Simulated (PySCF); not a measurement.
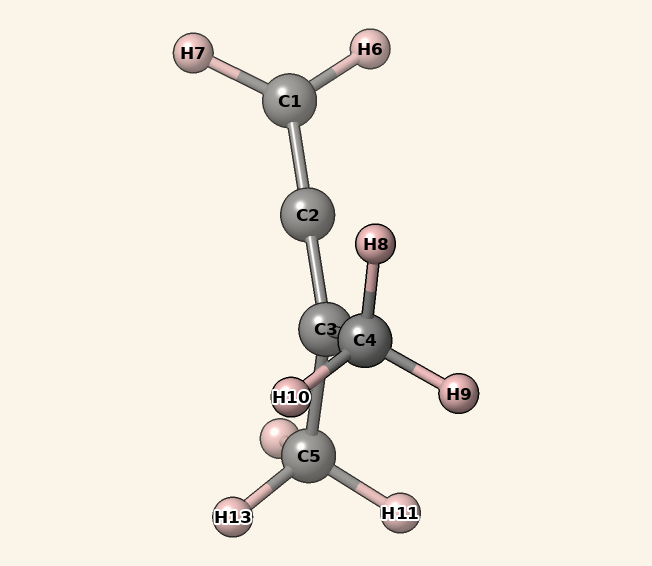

C3 lies behind C4. The molecule seen a little off the C4–C3 bond, C4 in front. Depth is shown by fading: the farther an atom, the more it takes the colour of the background. The geometry was computed by an optimisation with PBE0-D3(BJ)/def2-SVP. No frequency run is at hand to confirm it as a minimum.

Question: What is the torsion angle H8–C4–C3–C5? The sign is positive where the front bond must turn clockwise to cover the back bond.

Answer: 180°, antiperiplanar (anti).

The PBE0-D3(BJ)/def2-SVP geometry optimisation behind this (13 atoms in its input) took 14 s of wall time on one thread (processor not recorded).
